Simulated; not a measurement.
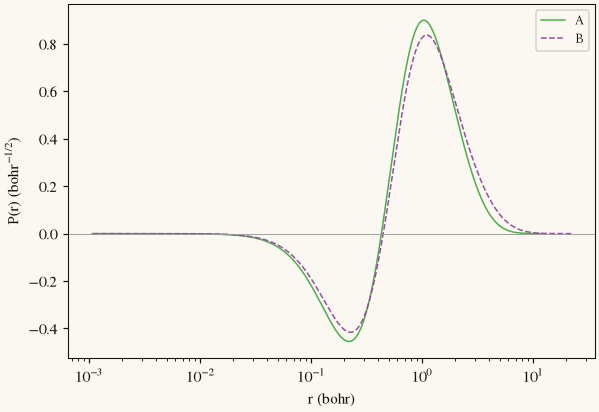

Two nuclei with the same 46 electrons, [Kr] 4d10, were computed: Ag⁺; Pd. Method: scalar-relativistic Kohn-Sham, LDA (Slater exchange, VWN5 correlation), spin-unpolarised, spherical densities, finite nucleus; computed with the in-house radial solver.

The plot shows P(r) = r R(r) of the 4d orbital in both runs (large components where relativistic).

**Which curve belongs to which run?**

A is Ag⁺ (⟨r⟩ = 1.39 bohr, eigenvalue −15.9 eV); B is Pd (⟨r⟩ = 1.59 bohr, eigenvalue −4.31 eV). The larger nuclear charge pulls the orbital in.

Timing: of two timed runs behind this, the shorter took 1.9 s of wall time and the longer 2.8 s, on one thread (processor not recorded).
